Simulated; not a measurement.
# Vibrational modes of AlH₃

AlH₃, cubic, space group Pm3̄m (No. 221), a = 3.384 Å. The arrows show how the atoms move in one of the vibrations at the zone centre; half a period later all arrows turn round. Modes computed with LDA by linear response (a plane-wave cutoff of 1007 eV and 12 × 12 × 12 k-points), at the computed lattice constants.

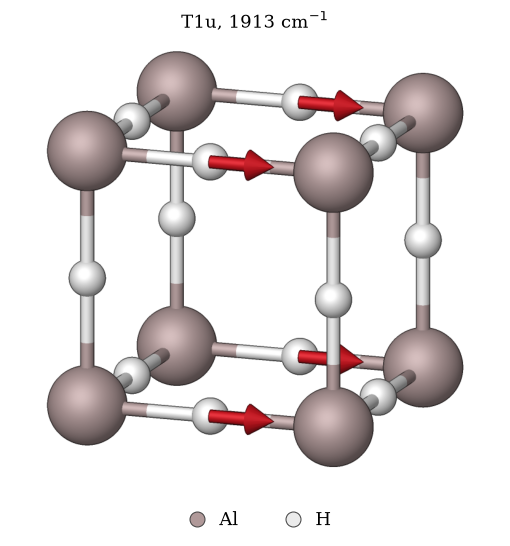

The T1u mode at 1913 cm⁻¹ is threefold, so the motion can also point elsewhere; in it H has 98 % of the kinetic energy. It absorbs infrared light. The electric field that a polar vibration sets up near the zone centre splits off a longitudinal mode at a higher frequency, which isn't drawn here.

This is a hypothetical crystal: its structure was drawn up for calculations, not measured.

Cost of the run (DFPT phonons and Raman tensors, LDA, AlH3, 4 atoms, k-mesh 12×12×12, cutoff 1006.8 eV): 3.3 min of wall time on 2 threads of Arm Neoverse V1, shared host.
